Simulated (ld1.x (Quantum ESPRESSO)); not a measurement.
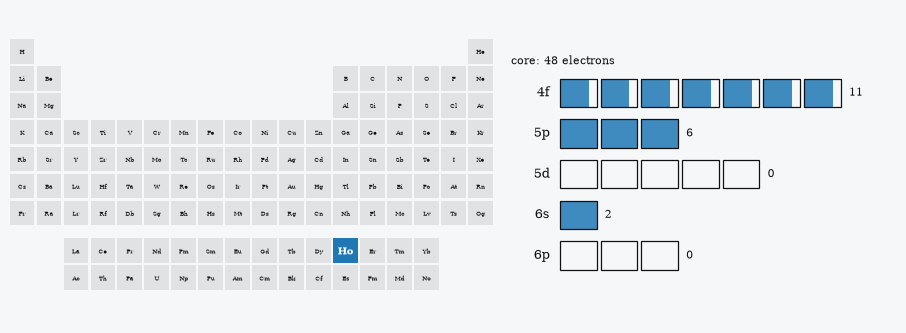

**Figure 1.** Left, the place of holmium in the periodic table; right, the valence shells of the reference configuration: a box for each of the 2l + 1 orbitals, shaded by the share of the shell that is filled, with the electron count at the right.

Ho: pseudopotential generation (part 1 of 2)

- system: holmium (Ho, Z = 67), core [Kr] 4d10 5s2, reference valence 4f11 5p6 5d0 6s2 6p0, valence charge 19.
- method: TM potential, PBE, scalar-relativistic, made with ld1.x (Quantum ESPRESSO) 7.5

### The input
```
 &input
   title='Ho', zed=67., rel=1, dft='PBE', iswitch=3,
   config='[Xe] 4f11 5d0 6s2 6p0',
   nld=4, rlderiv=4.25, eminld=-4.0, emaxld=5.0, deld=0.02
 /
 &inputp
   pseudotype=2, tm=.true., lloc=2,
   nlcc=.true., rcore=0.60,
   file_pseudopw='Ho.UPF', file_wfcaegen='ae.wfc', file_wfcncgen='nc.wfc', file_beta='beta', file_chi='chi'
 /
4
6S  1  0   2.00   0.00  3.15  3.15  0.0
5P  2  1   6.00   0.00  1.65  1.65  0.0
4F  4  3  11.00   0.00  1.25  1.25  0.0
5D  3  2   0.00   0.00  3.90  3.90  0.0
 &test
   configts(1)='4f11 5p6 5d0 6s2 6p0'
 /
```

### Input of the test run
```
 &input
   title='Ho', zed=67., rel=1, dft='PBE', iswitch=2,
   config='[Xe] 4f11 5d0 6s2 6p0'
 /
 &test
   file_pseudo='Ho.UPF', nconf=8,
   configts(1)='4f11 5p6 5d0 6s2 6p0',
   configts(2)='4f11 5p6 5d0 6s1 6p0',
   configts(3)='4f11 5p6 5d0 6s0 6p0',
   configts(4)='4f10 5p6 5d0 6s0 6p0',
   configts(5)='4f11 5p6 5d1 6s1 6p0',
   configts(6)='4f11 5p6 5d1 6s0 6p0',
   configts(7)='4f11 5p6 5d0 6s0 6p2',
   configts(8)='4f10 5p6 5d0 6s2 6p0'
 /
```

Run as:
```bash
ld1.x < Ho.in > Ho.out
```

### Output
```
     Program LD1 v.7.5
     --------------------------- All-electron run ----------------------------

     Ho
     scalar relativistic calculation

     atomic number is 67.00
     dft =PBE   lsd =0 sic =0 latt =0  beta=0.20 tr2=1.0E-14
     Exchange-correlation= PBE
                           (   1   4   3   4   0   0   0)
     mesh =1265 r(mesh) =  99.01857 a.u. xmin = -7.00 dx = 0.01250
     1 Ry =  13.60569312 eV, c = 137.03599908

     n l     nl                  e(Ry)          e(Ha)          e(eV)
     1 0     1S 1( 2.00)     -4079.2450     -2039.6225    -55500.9551
     2 0     2S 1( 2.00)      -682.3114      -341.1557     -9283.3201
     2 1     2P 1( 6.00)      -604.4129      -302.2064     -8223.4560
     3 0     3S 1( 2.00)      -152.3901       -76.1951     -2073.3734
     3 1     3P 1( 6.00)      -128.5900       -64.2950     -1749.5567
     4 0     4S 1( 2.00)       -30.0998       -15.0499      -409.5280
     4 1     4P 1( 6.00)       -22.2694       -11.1347      -302.9907
     3 2     3D 1(10.00)       -98.4148       -49.2074     -1339.0017
     5 0     5S 1( 2.00)        -3.7025        -1.8513       -50.3753
     5 1     5P 1( 6.00)        -1.9011        -0.9505       -25.8656
     4 2     4D 1(10.00)       -11.6975        -5.8488      -159.1532
     4 3     4F 1(11.00)        -0.2309        -0.1155        -3.1421
     5 2     5D 1( 0.00)        -0.0766        -0.0383        -1.0416
     6 0     6S 1( 2.00)        -0.2784        -0.1392        -3.7880
     6 1     6P 1( 0.00)        -0.0843        -0.0421        -1.1463

     final scf error:  9.4E-15 reached in  24 iterations

     Etot =  -25232.704068 Ry,  -12616.352034 Ha, -343308.428208 eV

     Ekin =   27292.082600 Ry,   13646.041300 Ha,  371327.700542 eV
     Encl =  -61840.447780 Ry,  -30920.223890 Ha, -841382.155078 eV
     Eh   =    9856.161961 Ry,    4928.080980 Ha,  134099.915006 eV
     Exc  =    -540.500848 Ry,    -270.250424 Ha,   -7353.888677 eV

     normalization and overlap integrals

     s(1S/1S) =  1.000000  <r> =   0.0207  <r2> =    0.0006  r(max) =   0.0132
     s(2S/2S) =  1.000000  <r> =   0.0881  <r2> =    0.0092  r(max) =   0.0749
     s(2P/2P) =  1.000000  <r> =   0.0781  <r2> =    0.0074  r(max) =   0.0605
     s(3S/3S) =  1.000000  <r> =   0.2298  <r2> =    0.0604  r(max) =   0.2113
     s(3P/3P) =  1.000000  <r> =   0.2289  <r2> =    0.0607  r(max) =   0.2086
     s(4S/4S) =  1.000000  <r> =   0.5188  <r2> =    0.3038  r(max) =   0.4821
     s(4P/4P) =  1.000000  <r> =   0.5501  <r2> =    0.3443  r(max) =   0.5068
     s(3D/3D) =  1.000000  <r> =   0.2079  <r2> =    0.0507  r(max) =   0.1687
     s(5S/5S) =  1.000000  <r> =   1.2768  <r2> =    1.8375  r(max) =   1.1420
     s(5P/5P) =  1.000000  <r> =   1.5214  <r2> =    2.6430  r(max) =   1.2941
     s(4D/4D) =  1.000000  <r> =   0.5964  <r2> =    0.4131  r(max) =   0.5261
     s(4F/4F) =  1.000001  <r> =   0.8561  <r2> =    1.0316  r(max) =   0.5261
     s(5D/5D) =  1.000000  <r> =   3.5967  <r2> =   16.9538  r(max) =   2.1071
     s(6S/6S) =  1.000000  <r> =   4.0657  <r2> =   18.8738  r(max) =   3.4308
     s(6P/6P) =  1.000000  <r> =   5.9222  <r2> =   40.6555  r(max) =   4.7484

     ------------------------ End of All-electron run ------------------------

     --------------------- Generating NC pseudopotential ---------------------

      Generating local pot.: lloc=2, matching radius rcloc =   3.9000

      Computing core charge for nlcc:

       r > 0.60 : true rho core
       r < 0.60 : rho core = a sin(br)/r    a=  89.57  b=   4.02

      Integrated core pseudo-charge :  22.90

      Wfc   6S  rcut= 3.143  Using Troullier-Martins method

      Wfc   5P  rcut= 1.641  Using Troullier-Martins method

      Wfc   4F  rcut= 1.246  Using Troullier-Martins method

     ------------------- End of pseudopotential generation -------------------

     --------------------------- All-electron run ----------------------------

     Ho
     scalar relativistic calculation

     atomic number is 67.00
     dft =PBE   lsd =0 sic =0 latt =0  beta=0.20 tr2=1.0E-14
     Exchange-correlation= PBE
                           (   1   4   3   4   0   0   0)
     mesh =1265 r(mesh) =  99.01857 a.u. xmin = -7.00 dx = 0.01250
     1 Ry =  13.60569312 eV, c = 137.03599908

     n l     nl                  e(Ry)          e(Ha)          e(eV)
     1 0     1S 1( 2.00)     -4079.2450     -2039.6225    -55500.9551
     2 0     2S 1( 2.00)      -682.3114      -341.1557     -9283.3201
     2 1     2P 1( 6.00)      -604.4129      -302.2064     -8223.4560
     3 0     3S 1( 2.00)      -152.3901       -76.1951     -2073.3734
     3 1     3P 1( 6.00)      -128.5900       -64.2950     -1749.5567
     4 0     4S 1( 2.00)       -30.0998       -15.0499      -409.5280
     4 1     4P 1( 6.00)       -22.2694       -11.1347      -302.9907
     3 2     3D 1(10.00)       -98.4148       -49.2074     -1339.0017
     5 0     5S 1( 2.00)        -3.7025        -1.8513       -50.3753
     5 1     5P 1( 6.00)        -1.9011        -0.9505       -25.8656
     4 2     4D 1(10.00)       -11.6975        -5.8488      -159.1532
     4 3     4F 1(11.00)        -0.2309        -0.1155        -3.1421
     5 2     5D 1( 0.00)        -0.0766        -0.0383        -1.0416
     6 0     6S 1( 2.00)        -0.2784        -0.1392        -3.7880
     6 1     6P 1( 0.00)        -0.0843        -0.0421        -1.1463

     final scf error:  9.4E-15 reached in  24 iterations

     Etot =  -25232.704068 Ry,  -12616.352034 Ha, -343308.428208 eV

     Ekin =   27292.082600 Ry,   13646.041300 Ha,  371327.700542 eV
     Encl =  -61840.447780 Ry,  -30920.223890 Ha, -841382.155078 eV
     Eh   =    9856.161961 Ry,    4928.080980 Ha,  134099.915006 eV
     Exc  =    -540.500848 Ry,    -270.250424 Ha,   -7353.888677 eV

     normalization and overlap integrals

     s(1S/1S) =  1.000000  <r> =   0.0207  <r2> =    0.0006  r(max) =   0.0132
     s(2S/2S) =  1.000000  <r> =   0.0881  <r2> =    0.0092  r(max) =   0.0749
     s(2P/2P) =  1.000000  <r> =   0.0781  <r2> =    0.0074  r(max) =   0.0605
     s(3S/3S) =  1.000000  <r> =   0.2298  <r2> =    0.0604  r(max) =   0.2113
     s(3P/3P) =  1.000000  <r> =   0.2289  <r2> =    0.0607  r(max) =   0.2086
     s(4S/4S) =  1.000000  <r> =   0.5188  <r2> =    0.3038  r(max) =   0.4821
     s(4P/4P) =  1.000000  <r> =   0.5501  <r2> =    0.3443  r(max) =   0.5068
     s(3D/3D) =  1.000000  <r> =   0.2079  <r2> =    0.0507  r(max) =   0.1687
     s(5S/5S) =  1.000000  <r> =   1.2768  <r2> =    1.8375  r(max) =   1.1420
     s(5P/5P) =  1.000000  <r> =   1.5214  <r2> =    2.6430  r(max) =   1.2941
     s(4D/4D) =  1.000000  <r> =   0.5964  <r2> =    0.4131  r(max) =   0.5261
     s(4F/4F) =  1.000001  <r> =   0.8561  <r2> =    1.0316  r(max) =   0.5261
     s(5D/5D) =  1.000000  <r> =   3.5967  <r2> =   16.9538  r(max) =   2.1071
     s(6S/6S) =  1.000000  <r> =   4.0657  <r2> =   18.8738  r(max) =   3.4308
     s(6P/6P) =  1.000000  <r> =   5.9222  <r2> =   40.6555  r(max) =   4.7484

     ------------------------ End of All-electron run ------------------------

     Computing logarithmic derivative in   4.26984
     Computing logarithmic derivative in   4.26984
     Computing the partial wave expansion
     R is outside the sphere for l=    0 j= 0.00
     R is outside the sphere for l=    1 j= 0.00
       no projector for channel:   2
     R is outside the sphere for l=    3 j= 0.00

     ---------------------- Testing the pseudopotential ----------------------

     Ho
     scalar relativistic calculation

     atomic number is 67.00   valence charge is 19.00
     dft =PBE   lsd =0 sic =0 latt =0  beta=0.20 tr2=1.0E-14
     mesh =1265 r(mesh) =  99.01857 xmin = -7.00 dx = 0.01250

     n l     nl             e AE (Ry)        e PS (Ry)    De AE-PS (Ry)
     4 3     4F   1(11.00)       -0.23094       -0.23093       -0.00001
     2 1     5P   1( 6.00)       -1.90109       -1.90110        0.00002
     3 2     5D   1( 0.00)       -0.07655       -0.07655       -0.00000
     1 0     6S   1( 2.00)       -0.27842       -0.27842        0.00000
     3 1     6P   1( 0.00)       -0.08425       -0.08461        0.00035

     eps = 8.6E-15  iter = 12

     Etot =  -25232.704068 Ry,  -12616.352034 Ha, -343308.428208 eV
     Etotps =  -343.723206 Ry,    -171.861603 Ha,   -4676.592466 eV

     Ekin =     366.507393 Ry,     183.253696 Ha,    4986.587112 eV
     Encl =    -546.981129 Ry,    -273.490564 Ha,   -7442.057382 eV
     Ehrt =     260.075809 Ry,     130.037904 Ha,    3538.511641 eV
     Ecxc =    -118.082460 Ry,     -59.041230 Ha,   -1606.593718 eV
     (Ecc =     -73.511885 Ry,     -36.755942 Ha,   -1000.180144 eV)
     Epseu=    -305.242819 Ry,    -152.621409 Ha,   -4153.040118 eV

     ---------------------- End of pseudopotential test ----------------------
```

### Output of the test run (extracts)
```
     ---------------------- Testing the pseudopotential ----------------------

     Ho
     scalar relativistic calculation

     atomic number is 67.00   valence charge is 19.00
     dft =PBE   lsd =0 sic =0 latt =0  beta=0.20 tr2=1.0E-14
     mesh =1265 r(mesh) =  99.01857 xmin = -7.00 dx = 0.01250

     n l     nl             e AE (Ry)        e PS (Ry)    De AE-PS (Ry)
     4 3     4F   1(11.00)       -0.23094       -0.23093       -0.00001
     2 1     5P   1( 6.00)       -1.90109       -1.90110        0.00002
     3 2     5D   1( 0.00)       -0.07655       -0.07655       -0.00000
     1 0     6S   1( 2.00)       -0.27842       -0.27842        0.00000
     3 1     6P   1( 0.00)       -0.08425       -0.08461        0.00035

     eps = 2.7E-18  iter = 17

     Etot =  -25232.704068 Ry,  -12616.352034 Ha, -343308.428208 eV
     Etotps =  -343.723209 Ry,    -171.861605 Ha,   -4676.592507 eV

     Ekin =     366.507388 Ry,     183.253694 Ha,    4986.587049 eV
     Encl =    -546.981130 Ry,    -273.490565 Ha,   -7442.057399 eV
     Ehrt =     260.075810 Ry,     130.037905 Ha,    3538.511654 eV
     Ecxc =    -118.082460 Ry,     -59.041230 Ha,   -1606.593718 eV
     (Ecc =     -73.511885 Ry,     -36.755942 Ha,   -1000.180144 eV)
     Epseu=    -305.242817 Ry,    -152.621408 Ha,   -4153.040093 eV

     ---------------------- End of pseudopotential test ----------------------

     ---------------------- Testing the pseudopotential ----------------------

     Ho
     scalar relativistic calculation

     atomic number is 67.00   valence charge is 19.00
     dft =PBE   lsd =0 sic =0 latt =0  beta=0.20 tr2=1.0E-14
     mesh =1265 r(mesh) =  99.01857 xmin = -7.00 dx = 0.01250

     n l     nl             e AE (Ry)        e PS (Ry)    De AE-PS (Ry)
     4 3     4F   1(11.00)       -0.70925       -0.70555       -0.00371
     2 1     5P   1( 6.00)       -2.38334       -2.38287       -0.00047
     3 2     5D   1( 0.00)       -0.49731       -0.49735        0.00004
     1 0     6S   1( 1.00)       -0.65789       -0.65866        0.00077
     3 1     6P   1( 0.00)       -0.40079       -0.40502        0.00424

     eps = 2.9E-15  iter = 10

     Etot =  -25232.240386 Ry,  -12616.120193 Ha, -343302.119493 eV
     Etotps =  -343.258957 Ry,    -171.629478 Ha,   -4670.276027 eV
     dEtot_ae =       0.463682 Ry
     dEtot_ps =       0.464253 Ry,   Delta E=      -0.000571 Ry

     Ekin =     366.912619 Ry,     183.456309 Ha,    4992.100496 eV
     Encl =    -537.859771 Ry,    -268.929886 Ha,   -7317.954992 eV
     Ehrt =     251.307256 Ry,     125.653628 Ha,    3419.209404 eV
     Ecxc =    -117.811847 Ry,     -58.905924 Ha,   -1602.911840 eV
     (Ecc =     -73.511885 Ry,     -36.755942 Ha,   -1000.180144 eV)
     Epseu=    -305.807213 Ry,    -152.903606 Ha,   -4160.719095 eV

     ---------------------- End of pseudopotential test ----------------------

     ---------------------- Testing the pseudopotential ----------------------

     Ho
     scalar relativistic calculation

     atomic number is 67.00   valence charge is 19.00
     dft =PBE   lsd =0 sic =0 latt =0  beta=0.20 tr2=1.0E-14
     mesh =1265 r(mesh) =  99.01857 xmin = -7.00 dx = 0.01250

     n l     nl             e AE (Ry)        e PS (Ry)    De AE-PS (Ry)
     4 3     4F   1(11.00)       -1.26996       -1.25311       -0.01685  !
     2 1     5P   1( 6.00)       -2.94598       -2.93960       -0.00637  !
     3 2     5D   1( 0.00)       -0.99377       -0.98952       -0.00425
     1 0     6S   1( 0.00)       -1.08035       -1.18473        0.10438  !
     3 1     6P   1( 0.00)       -0.75086       -0.76449        0.01363  !

     eps = 7.6E-15  iter = 12

     Etot =  -25231.372311 Ry,  -12615.686156 Ha, -343290.308738 eV
     Etotps =  -342.389893 Ry,    -171.194946 Ha,   -4658.451811 eV
     dEtot_ae =       1.331757 Ry
     dEtot_ps =       1.333317 Ry,   Delta E=      -0.001560 Ry

     Ekin =     367.332206 Ry,     183.666103 Ha,    4997.809275 eV
     Encl =    -527.271082 Ry,    -263.635541 Ha,   -7173.888535 eV
     Ehrt =     241.652021 Ry,     120.826011 Ha,    3287.843242 eV
     Ecxc =    -117.545009 Ry,     -58.772505 Ha,   -1599.281324 eV
     (Ecc =     -73.511885 Ry,     -36.755942 Ha,   -1000.180144 eV)
     Epseu=    -306.558029 Ry,    -153.279015 Ha,   -4170.934469 eV

     ---------------------- End of pseudopotential test ----------------------

     ---------------------- Testing the pseudopotential ----------------------

     Ho
     scalar relativistic calculation

     atomic number is 67.00   valence charge is 19.00
     dft =PBE   lsd =0 sic =0 latt =0  beta=0.20 tr2=1.0E-14
     mesh =1265 r(mesh) =  99.01857 xmin = -7.00 dx = 0.01250

     n l     nl             e AE (Ry)        e PS (Ry)    De AE-PS (Ry)
     4 3     4F   1(10.00)       -2.57904       -2.59048        0.01144  !
     2 1     5P   1( 6.00)       -4.00596       -3.99746       -0.00850  !
     3 2     5D   1( 0.00)       -1.83203       -1.78892       -0.04311  !
     1 0     6S   1( 0.00)       -1.71921       -1.71921        0.00000
     3 1     6P   1( 0.00)       -1.29305       -1.33921        0.04617  !

     eps = 5.5E-15  iter = 12

     Etot =  -25229.464161 Ry,  -12614.732080 Ha, -343264.347028 eV
     Etotps =  -340.489985 Ry,    -170.244992 Ha,   -4632.602245 eV
     dEtot_ae =       3.239907 Ry
     dEtot_ps =       3.233225 Ry,   Delta E=       0.006682 Ry

     Ekin =     352.784216 Ry,     176.392108 Ha,    4799.873782 eV
     Encl =    -503.816196 Ry,    -251.908098 Ha,   -6854.768549 eV
     Ehrt =     220.998757 Ry,     110.499379 Ha,    3006.841273 eV
     Ecxc =    -115.821247 Ry,     -57.910624 Ha,   -1575.828346 eV
     (Ecc =     -73.511885 Ry,     -36.755942 Ha,   -1000.180144 eV)
     Epseu=    -294.635515 Ry,    -147.317758 Ha,   -4008.720404 eV

     ---------------------- End of pseudopotential test ----------------------

     ---------------------- Testing the pseudopotential ----------------------

     Ho
     scalar relativistic calculation

     atomic number is 67.00   valence charge is 19.00
     dft =PBE   lsd =0 sic =0 latt =0  beta=0.20 tr2=1.0E-14
     mesh =1265 r(mesh) =  99.01857 xmin = -7.00 dx = 0.01250

     n l     nl             e AE (Ry)        e PS (Ry)    De AE-PS (Ry)
     4 3     4F   1(11.00)       -0.18832       -0.18695       -0.00137
     2 1     5P   1( 6.00)       -1.85720       -1.85579       -0.00142
     3 2     5D   1( 1.00)       -0.06179       -0.06193        0.00013
     1 0     6S   1( 1.00)       -0.26906       -0.26858       -0.00048
     3 1     6P   1( 0.00)       -0.08611       -0.08545       -0.00065

     eps = 8.4E-15  iter = 15

     Etot =  -25232.499112 Ry,  -12616.249556 Ha, -343305.639639 eV
     Etotps =  -343.518416 Ry,    -171.759208 Ha,   -4673.806145 eV
     dEtot_ae =       0.204956 Ry
     dEtot_ps =       0.204794 Ry,   Delta E=       0.000162 Ry

     Ekin =     366.701841 Ry,     183.350921 Ha,    4989.232717 eV
     Encl =    -548.038476 Ry,    -274.019238 Ha,   -7456.443319 eV
     Ehrt =     260.872817 Ry,     130.436408 Ha,    3549.355487 eV
     Ecxc =    -118.123980 Ry,     -59.061990 Ha,   -1607.158628 eV
     (Ecc =     -73.511885 Ry,     -36.755942 Ha,   -1000.180144 eV)
     Epseu=    -304.930617 Ry,    -152.465309 Ha,   -4148.792402 eV

     ---------------------- End of pseudopotential test ----------------------

     ---------------------- Testing the pseudopotential ----------------------

     Ho
     scalar relativistic calculation

     atomic number is 67.00   valence charge is 19.00
     dft =PBE   lsd =0 sic =0 latt =0  beta=0.20 tr2=1.0E-14
     mesh =1265 r(mesh) =  99.01857 xmin = -7.00 dx = 0.01250

     n l     nl             e AE (Ry)        e PS (Ry)    De AE-PS (Ry)
     4 3     4F   1(11.00)       -0.59376       -0.59215       -0.00161
     2 1     5P   1( 6.00)       -2.26723       -2.26786        0.00063
     3 2     5D   1( 1.00)       -0.42413       -0.42709        0.00297
     1 0     6S   1( 0.00)       -0.60687       -0.60869        0.00182
     3 1     6P   1( 0.00)       -0.36622       -0.36859        0.00237

     eps = 3.0E-15  iter = 17

     Etot =  -25232.068348 Ry,  -12616.034174 Ha, -343299.778803 eV
     Etotps =  -343.087087 Ry,    -171.543544 Ha,   -4667.937623 eV
     dEtot_ae =       0.635720 Ry
     dEtot_ps =       0.636122 Ry,   Delta E=      -0.000403 Ry

     Ekin =     367.117201 Ry,     183.558601 Ha,    4994.883979 eV
     Encl =    -540.348739 Ry,    -270.174370 Ha,   -7351.819123 eV
     Ehrt =     253.356503 Ry,     126.678252 Ha,    3447.090832 eV
     Ecxc =    -117.935044 Ry,     -58.967522 Ha,   -1604.588022 eV
     (Ecc =     -73.511885 Ry,     -36.755942 Ha,   -1000.180144 eV)
     Epseu=    -305.277008 Ry,    -152.638504 Ha,   -4153.505290 eV

     ---------------------- End of pseudopotential test ----------------------
```

(Continued in part 2.) Outcome of the run: generated, with a ghost state.

Time and hardware: the calculation behind this needed 1.9 s (wall time) on one thread (processor not recorded).
